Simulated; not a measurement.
# Honeycomb MgO monolayer in a perpendicular field

Aim: how the honeycomb MgO monolayer screens a field along its normal, and what the field does to its bands. A positive field points along +c.

Program: an electronic-structure code. Level of theory: plane-wave DFT, PBE-D3(BJ), built-in PAW (set soft_1); PAW set soft_1. Results are calculated unless marked as measured.

## Step 1: Set-up

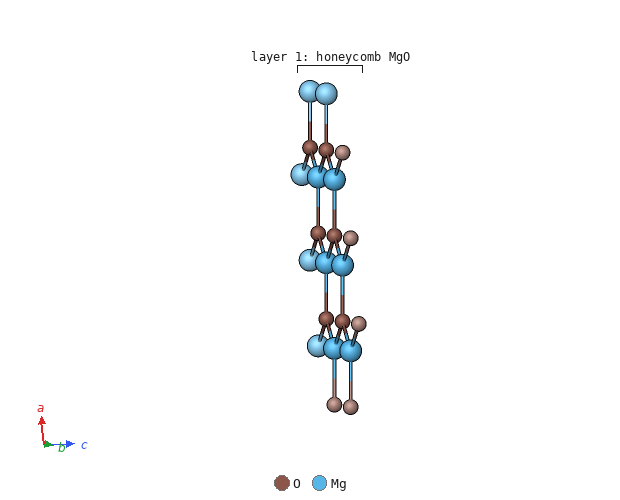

Start, viewed from the side, with the c axis across the page; oxygen brown, magnesium blue. 3×2×1 cells are drawn. Some periodic images of atoms are drawn too.

The cell holds 2 atoms: 1 O and 1 Mg. Cell: a = 3.300 Å, b = 3.300 Å, c = 31.000 Å, α = 90.0°, β = 90.0°, γ = 120.0°. Vacuum lies along c.

## Step 2: Relaxation

The starting cell is a guess, so the in-plane lattice and the atoms are relaxed first, with the slab cut off from its images along the normal.

Contents of input.yaml:

```yaml
crystal:
  lattice:
    - [3.3, 0.0, 0.0]
    - [-1.65, 2.8578838325, 0.0]
    - [0.0, 0.0, 31.0]
  atoms:
    - { symbol: O, position: [0.6666666667, 0.3333333333, 0.5] }
    - { symbol: Mg, position: [0.3333333333, 0.6666666667, 0.5] }
  periodic: [true, true, false]
kpoints:
  mp_grid: { grid: [12, 12, 1] }
hamiltonian:
  xc: pbe
  dispersion: d3bj
  pseudopotentials: { kind: paw, paw: { folder: soft_1 } }
scf:
  occupations: { method: fermi_dirac, width: 0.05 }
  convergence: { dr2_threshold: 1.0e-09 }
relax:
  f_tol: 0.004
  max_steps: 90
  cell: {}
output:
  write_potential: true
  write_density: true
  volumetric_format: npy
```

Command:

```bash
$ dft run input.yaml --threads 2 --pin off --max-ram 3072MiB --backend cpu --events-out ev --progress --plain --runs-dir out
```

Numbers of over 12 decimals in the logs are rounded to 6 here.

The program printed:

```text
Warning: relax.cell: scf.convergence.dr2_threshold = 1e-9 eV is looser than the 2e-10 eV advised for a relaxation that steers and ends on the stress (1e-10 eV for each atom of the cell: 2). What an SCF threshold leaves in a stress goes as its square root, and in the free energy as the threshold itself, and one threshold admits the most on a small cell: [figures from the program's tests cut] Set scf.convergence.dr2_threshold to 2e-10 eV or tighter. The threshold is an SCF's pass mark: one that does not reach it within its budget of iterations ends unconverged, or closes short of it on a stop that the run arms, and scf.convergence.dr2_threshold's page says what that costs each kind of run
Engine: dft, aarch64-unknown-linux-gnu
Pseudopotentials: kind: paw
Pseudopotential: O, paw, valence charge 6, recommended cutoff 420 eV (normal), soft_1/O.paw
Pseudopotential: Mg, paw, valence charge 10, recommended cutoff 420 eV (normal), soft_1/Mg.paw
Functional definition: PBE
  parameter kappa = 0.804
  parameter beta = 0.066725
  exchange = pbe_x(kappa = kappa, mu = beta*pi^2/3)
  correlation = pbe_c(beta = beta)
Crystal: 2 atoms, lattice volume = 292.362 Å³
Basis set: ecut = 420 eV, 5827 PW (Γ), exchange–correlation on 48×48×432 points (8 copies of the dense FFT grid, shifted against one another)
Bands: 12, of which v1, the nominal top of the filled ones, is band 8 counted from 1 (7 counted from 0)
Symmetry: 12 space group operations
Space group: P-6m2 (ITA 187), of the structure as read, at distance tolerance 6.6e-5 Å
k-points: 19 of 144 (time reversal used)
Non-local potential: O, projectors of the file, l = 0: 2, l = 1: 2, l = 2: 1
Non-local potential: Mg, projectors of the file, l = 0: 3, l = 1: 2, l = 2: 1
PAW form: soft (Blöchl's): semilocal exchange-correlation on the pseudo side does not see the compensation charge
PAW one-centre angular grid: O, 110 points (default); XC on 64 Gauss nodes
PAW one-centre angular grid: Mg, 110 points (default); XC on 64 Gauss nodes
Initial density: superposition of atomic densities (neutral atoms: chi_scale 0, normalization atom)
Initial wavefunctions: pseudopotential atomic-orbital guess
Functional: x = pbe(κ = 0.804, μ = 0.219515), c = pbe(β = 0.066725)
SCF iter   1: F=—  HF=-2496.676314 eV  |F-HF|=—  |Δ(HF+E_count)|=         —  Δρ=5.57e-2  dr2=1.11e1  ethr=3.10e-3  ⟨swp⟩=8.4  Hψ=1929  notcnv=0
preconditioner: auto → none  [insulator: Δε(μ)=7.243 eV  Ē_g=12.835 eV  σ=0.050 eV  W_gap=1.00  n_scr=16 (ndim 8)  ℏωp=5.3 eV  f_vac=0.826  D(μ)=0.00/eV (n_scr^D=0)  ε∞_Penn≈1.2]
SCF iter   2: F=—  HF=-2494.518049 eV  |F-HF|=—  |Δ(HF+E_count)|=    2.16e0  Δρ=5.04e-2  dr2=4.82e0  ethr=3.10e-3  ⟨swp⟩=4.2  Hψ=729  notcnv=0
SCF iter   3: F=—  HF=-2493.440335 eV  |F-HF|=—  |Δ(HF+E_count)|=    1.08e0  Δρ=7.95e-3  dr2=2.50e-1  ethr=3.10e-3  ⟨swp⟩=3.8  Hψ=560  notcnv=0
SCF iter   4: F=—  HF=-2493.446959 eV  |F-HF|=—  |Δ(HF+E_count)|=   6.62e-3  Δρ=6.95e-3  dr2=2.36e-1  ethr=1.56e-3  ⟨swp⟩=3.8  Hψ=685  notcnv=0
SCF iter   5: F=—  HF=-2493.407965 eV  |F-HF|=—  |Δ(HF+E_count)|=   3.90e-2  Δρ=4.00e-3  dr2=7.78e-2  ethr=1.48e-3  ⟨swp⟩=2.3  Hψ=336  notcnv=0
SCF iter   6: F=—  HF=-2493.389497 eV  |F-HF|=—  |Δ(HF+E_count)|=   1.85e-2  Δρ=7.83e-4  dr2=3.41e-3  ethr=4.86e-4  ⟨swp⟩=3.5  Hψ=417  notcnv=0
SCF iter   7: F=—  HF=-2493.388509 eV  |F-HF|=—  |Δ(HF+E_count)|=   9.88e-4  Δρ=1.59e-4  dr2=1.24e-4  ethr=2.13e-5  ⟨swp⟩=2.0  Hψ=379  notcnv=0
SCF iter   8: F=—  HF=-2493.388476 eV  |F-HF|=—  |Δ(HF+E_count)|=   3.25e-5  Δρ=9.41e-6  dr2=1.85e-7  ethr=7.76e-7  ⟨swp⟩=2.3  Hψ=333  notcnv=0
SCF iter   9: F=—  HF=-2493.388532 eV  |F-HF|=—  |Δ(HF+E_count)|=   5.57e-5  Δρ=1.62e-6  dr2=4.97e-9  ethr=1.15e-9  ⟨swp⟩=3.1  Hψ=449  notcnv=0
SCF iter  10: F=-2493.388532 eV  HF=-2493.388532 eV  |F-HF|=4.46e-11  |Δ(HF+E_count)|=   1.62e-9  Δρ=1.70e-7  dr2=2.47e-11  ethr=6.25e-12  ⟨swp⟩=9.7  Hψ=1324  notcnv=0
SCF 1 converged in 10 iterations: F = -2493.388532 eV  dr2 = 2.47e-11
  greatest PAW one-centre occupation: 1.000 electrons in one spin orbital (limit 2), on the Mg atom at site 1 (counted from 0), in its partial waves of l = 1
relax step   1: F+E_penalty+E_count = -2493.38853191 eV  Δ(F+E_penalty+E_count) = +0.000e0 eV  max|allowed force component| = 8.327e-17 eV/Å  Δτ_max = 0.0000 Å  P = -0.210 N/m  Ω = 292.362 Å³  fix = [c, alpha, beta]  reactions: c -0.000 N/m  (10 SCF iters, accepted)
Crystal: 2 atoms, lattice volume = 292.010 Å³
Initial density: handed on by an earlier stage of this run
Initial wavefunctions: those handed on with the density
iter 1 solved again at ethr=2.41e-7 eV; its pass at ethr=3.10e-3 eV (dr2=3.86e-5 eV) is discarded
SCF iter   1: F=—  HF=-2493.388661 eV  |F-HF|=—  |Δ(HF+E_count)|=         —  Δρ=1.00e-4  dr2=3.36e-5  ethr=2.41e-7  ⟨swp⟩=2.3  Hψ=1530  notcnv=0
preconditioner: auto → none  [insulator: Δε(μ)=3.394 eV  Ē_g=11.697 eV  σ=0.050 eV  W_gap=1.00  n_scr=16 (ndim 8)  ℏωp=6.1 eV  f_vac=0.860  D(μ)=0.00/eV (n_scr^D=0)  ε∞_Penn≈1.3]
SCF iter   2: F=—  HF=-2493.388714 eV  |F-HF|=—  |Δ(HF+E_count)|=   5.33e-5  Δρ=9.33e-5  dr2=1.83e-5  ethr=2.10e-7  ⟨swp⟩=2.0  Hψ=311  notcnv=0
SCF iter   3: F=—  HF=-2493.388708 eV  |F-HF|=—  |Δ(HF+E_count)|=   5.58e-6  Δρ=1.19e-5  dr2=4.03e-7  ethr=1.14e-7  ⟨swp⟩=2.0  Hψ=308  notcnv=0
SCF iter   4: F=—  HF=-2493.388706 eV  |F-HF|=—  |Δ(HF+E_count)|=   2.50e-6  Δρ=4.34e-6  dr2=3.60e-8  ethr=2.52e-9  ⟨swp⟩=2.5  Hψ=325  notcnv=0
SCF iter   5: F=-2493.388706 eV  HF=-2493.388706 eV  |F-HF|=1.77e-11  |Δ(HF+E_count)|=   7.56e-9  Δρ=4.75e-7  dr2=3.36e-10  ethr=6.25e-12  ⟨swp⟩=7.8  Hψ=1487  notcnv=0
SCF 2 converged in 5 iterations: F = -2493.388706 eV  dr2 = 3.36e-10
relax step   2: F+E_penalty+E_count = -2493.38870583 eV  Δ(F+E_penalty+E_count) = -1.739e-4 eV  max|allowed force component| = 1.041e-16 eV/Å  Δτ_max = 0.0000 Å  P = -0.133 N/m  Ω = 292.010 Å³  energy of the carried Pulay correction = +5.251e-5 eV  fix = [c, alpha, beta]  reactions: c -0.000 N/m  (5 SCF iters, accepted)
Crystal: 2 atoms, lattice volume = 291.404 Å³
Basis set: ecut = 420 eV, 5803 PW (Γ), exchange–correlation on 48×48×432 points (8 copies of the dense FFT grid, shifted against one another)
iter 1 solved again at ethr=7.20e-7 eV; its pass at ethr=3.10e-3 eV (dr2=1.15e-4 eV) is discarded
SCF iter   1: F=—  HF=-2493.388849 eV  |F-HF|=—  |Δ(HF+E_count)|=         —  Δρ=1.74e-4  dr2=1.00e-4  ethr=7.20e-7  ⟨swp⟩=2.8  Hψ=1561  notcnv=0
preconditioner: auto → none  [insulator: Δε(μ)=3.406 eV  Ē_g=11.713 eV  σ=0.050 eV  W_gap=1.00  n_scr=16 (ndim 8)  ℏωp=6.2 eV  f_vac=0.860  D(μ)=0.00/eV (n_scr^D=0)  ε∞_Penn≈1.3]
SCF iter   2: F=—  HF=-2493.388837 eV  |F-HF|=—  |Δ(HF+E_count)|=   1.23e-5  Δρ=1.62e-4  dr2=5.50e-5  ethr=6.28e-7  ⟨swp⟩=2.0  Hψ=312  notcnv=0
SCF iter   3: F=—  HF=-2493.388881 eV  |F-HF|=—  |Δ(HF+E_count)|=   4.37e-5  Δρ=2.07e-5  dr2=1.24e-6  ethr=3.44e-7  ⟨swp⟩=2.0  Hψ=304  notcnv=0
SCF iter   4: F=—  HF=-2493.388877 eV  |F-HF|=—  |Δ(HF+E_count)|=   3.64e-6  Δρ=8.88e-6  dr2=1.54e-7  ethr=7.76e-9  ⟨swp⟩=2.7  Hψ=331  notcnv=0
SCF iter   5: F=—  HF=-2493.388877 eV  |F-HF|=—  |Δ(HF+E_count)|=   3.47e-8  Δρ=9.69e-7  dr2=1.48e-9  ethr=9.63e-10  ⟨swp⟩=2.1  Hψ=313  notcnv=0
SCF iter   6: F=-2493.388877 eV  HF=-2493.388877 eV  |F-HF|=3.60e-10  |Δ(HF+E_count)|=  7.79e-10  Δρ=4.57e-7  dr2=4.15e-10  ethr=6.25e-12  ⟨swp⟩=9.3  Hψ=1286  notcnv=0
SCF 3 converged in 6 iterations: F = -2493.388877 eV  dr2 = 4.15e-10
relax step   3: F+E_penalty+E_count = -2493.38887724 eV  Δ(F+E_penalty+E_count) = -1.714e-4 eV  max|allowed force component| = 1.018e-16 eV/Å  Δτ_max = 0.0000 Å  P = +0.001 N/m  Ω = 291.404 Å³  energy of the carried Pulay correction = +1.432e-4 eV  fix = [c, alpha, beta]  reactions: c +0.000 N/m  (6 SCF iters, accepted)
Initial wavefunctions: pseudopotential atomic-orbital guess (no wavefunctions were taken with the density)
iter 1 solved again at ethr=2.21e-7 eV; its pass at ethr=3.10e-3 eV (dr2=3.54e-5 eV) is discarded
SCF iter   1: F=—  HF=-2493.388692 eV  |F-HF|=—  |Δ(HF+E_count)|=         —  Δρ=5.62e-6  dr2=1.12e-8  ethr=2.21e-7  ⟨swp⟩=5.4  Hψ=2446  notcnv=0
eigensolver tolerance schedule: the retry pair's looser diagonalisation over-reported the residual by 3150.17 of it (diagonalisation noise at 0.29 of the residual, at the tolerance the schedule requests for it); recorded, not acted on — ethr = c·dr2/N_el stays at c = 1.0e-1
preconditioner: auto → none  [insulator: Δε(μ)=3.396 eV  Ē_g=11.697 eV  σ=0.050 eV  W_gap=1.00  n_scr=16 (ndim 8)  ℏωp=6.2 eV  f_vac=0.860  D(μ)=0.00/eV (n_scr^D=0)  ε∞_Penn≈1.3]
SCF iter   2: F=—  HF=-2493.388745 eV  |F-HF|=—  |Δ(HF+E_count)|=   5.34e-5  Δρ=2.50e-6  dr2=3.45e-9  ethr=7.02e-11  ⟨swp⟩=3.3  Hψ=534  notcnv=0
SCF iter   3: F=-2493.388745 eV  HF=-2493.388745 eV  |F-HF|=1.04e-9  |Δ(HF+E_count)|=   5.53e-9  Δρ=1.15e-6  dr2=7.04e-10  ethr=6.25e-12  ⟨swp⟩=11.1  Hψ=1739  notcnv=0
SCF 4 converged in 3 iterations: F = -2493.388745 eV  dr2 = 7.04e-10
relax step   4: F+E_penalty+E_count = -2493.38874498 eV  Δ(F+E_penalty+E_count) = +1.323e-4 eV  max|allowed force component| = 6.476e-17 eV/Å  Δτ_max = 0.0000 Å  P = -0.002 N/m  Ω = 291.404 Å³  fix = [c, alpha, beta]  reactions: c -0.000 N/m  stress off target by 2.35e-3 N/m on what of the cell is left free  SCF on the basis re-selected at this cell (its energy is not comparable with the rows above)  (3 SCF iters)
basis re-selected at this cell: Δ(F+E_penalty+E_count) = +1.323e-4 eV, ΔP = -0.003 N/m vs the last step (what re-selecting the basis moved, of the pressure what is left beyond the Pulay correction that the steps carried, after the strain that the cell walked since its last selection, with what the two solves' SCF thresholds leave and, on support functions, any second-order correction that the steps lacked; it is no m [...]
SCF converged after 3 iterations
Free energy (F): -2493.388745 eV
Harris-Foulkes:  -2493.388745 eV  (|F-HF|=1.04e-9)
Internal energy: -2493.388745 eV  (E = F + TS)
E sigma→0 (E₀):  -2493.388745 eV
Fermi energy:    -3.777228 eV
--- Per-component energies (eV) ---
  E_band       = -500.741108
  E_kinetic    = 240.180215
  E_local      = -19843.357836  (includes V_loc(G=0)·N_el)
  E_nonlocal   = 247.197189
  E_hartree    = 9533.545152
  E_xc         = -99.044530
  E_vxc        = -126.663989  (∫ρ·V_xc dr)
  E_paw        = -463.000847  (= ΣΔE_a)
  E_vpaw       = -85.188198  (= ΣTr[D̂ρ^β])
  E_aug_tail   = 0.000525  (compensation charges beyond the density's cutoff)
  E_ewald      = 7891.251752
  E_disp       = -0.160364  (pairwise vdW)
  E_smearing   = -0.000000  (= −TS)
  E_closure    = -0.000000  (closes the sum)
  Σ components = -2493.388745   (vs F -2493.388745, Δ=0.00e0)
--- Forces (eV/Å), atoms counted from 1 ---
  atom   1  O      0.00000000     0.00000000     0.00000000
  atom   2  Mg     0.00000000    -0.00000000    -0.00000000
  max |Σ_I F_I| component: 9.25e-17 eV/Å
--- 2D stress c σ (N/m, compression-positive) ---
       -0.002352       0.000000       0.000000
        0.000000      -0.002352       0.000000
        0.000000       0.000000       0.000000
  P = ½ c Tr σ = -0.0024 N/m
--- Band table (eV; the first three rows and the last of 19) ---
  k-point 0: bands = [... 4 lower, -20.8791, -6.4902, -5.8594, -5.8594, -2.1440, -0.5238 (-0.5240°), 0.0994, 0.2769]
  k-point 1: bands = [... 4 lower, -20.8506, -6.4399, -6.0499, -5.8751, -1.9316, -0.4212 (-0.4214°), 0.2335, 0.4002]
  k-point 2: bands = [... 4 lower, -20.7719, -6.4995, -6.2984, -5.9177, -1.3862 (-1.3862°), -0.1201 (-0.1202°), 0.6308, 0.7702]
  k-point 18: bands = [... 4 lower, -20.3809, -7.2020, -7.1228, -5.5404, 3.1491, 3.4997, 3.6413, 3.9284]
  ° read free of the cell's end (the report's vacuum.weakly_bound_levels)
--- Relaxed structure (3 steps of the walk, 3 accepted, 1 SCFs on fresh bases) ---
  F+E_penalty+E_count = -2493.38874498 eV   max|allowed force component| = 6.476e-17 eV/Å   (the final SCF, on the basis selected at the relaxed cell)
  cell:  # Å, volume = 291.4037 Å³
    - [3.294590, 0.0, 0.0]
    - [-1.647295, 2.853199, 0.0]
    - [0.0, 0.0, 31.0]
  atoms:
    - { symbol: O, position: [0.666667, 0.333333, 0.500000] }
    - { symbol: Mg, position: [0.333333, 0.666667, 0.500000] }
```

The job ended after 11 s (2 threads of Arm Neoverse V1, shared host; peak memory 0.45 GiB; 21 s of CPU time).

Relaxation path:

```tsv
step	energy less that of the first step (eV)	largest force component (eV/Å)	volume (Å³)
1	0.0000	0.0000	292.36
2	-0.0002	0.0000	292.01
3	-0.0003	0.0000	291.40
4*	-0.0002	0.0000	291.40
```

Relaxation steps marked * repeat the geometry before them on a plane-wave basis chosen anew for their cell, so energy and pressure can jump there.

Forces are held to the 12 operations that the run works with; a distortion that breaks them can't arise in this run.

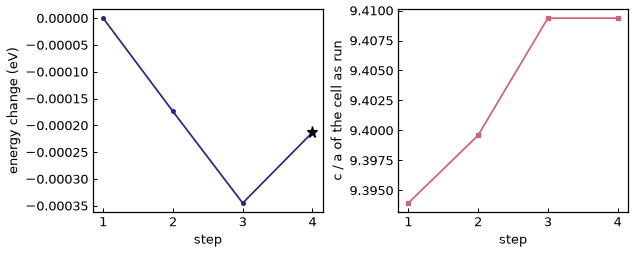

Energy and cell shape along the relaxation. Stars mark steps on a basis chosen anew.

```tsv
cell as run	before	after	change
a (Å)	3.300	3.295	-0.2 %
b (Å)	3.300	3.295	-0.2 %
```

The relaxed structure:

```cif
data_structure
_symmetry_space_group_name_H-M 'P 1'
_symmetry_Int_Tables_number 1
_cell_length_a 3.2946
_cell_length_b 3.2946
_cell_length_c 31.0000
_cell_angle_alpha 90.000
_cell_angle_beta 90.000
_cell_angle_gamma 120.000
_cell_volume 291.40
loop_
_atom_site_label
_atom_site_type_symbol
_atom_site_fract_x
_atom_site_fract_y
_atom_site_fract_z
_atom_site_occupancy
O1 O 0.66667 0.33333 0.50000 1
Mg2 Mg 0.33333 0.66667 0.50000 1
```

Numbers from this step:

- gap on the k-mesh: 3.396 eV

The lattice constant a goes from 3.300 to 3.295 Å.

(Part 1 of 2 ends here.)

[Logs are printed without paths, hosts, clocks, repeated set-up lines and the standing remarks that a program may print on its own settings, such as how far it seeks lower states.]

[Hosts, paths, dates, database ids (printed as entryN), source tags and the programs' standing remarks are cut or masked in the printed files.]

[Maps of the electrostatic potential energy from the program leave out the sawtooth potential of an applied field or a dipole correction, so their vacuum need not be flat; planar profiles and work functions include it.]
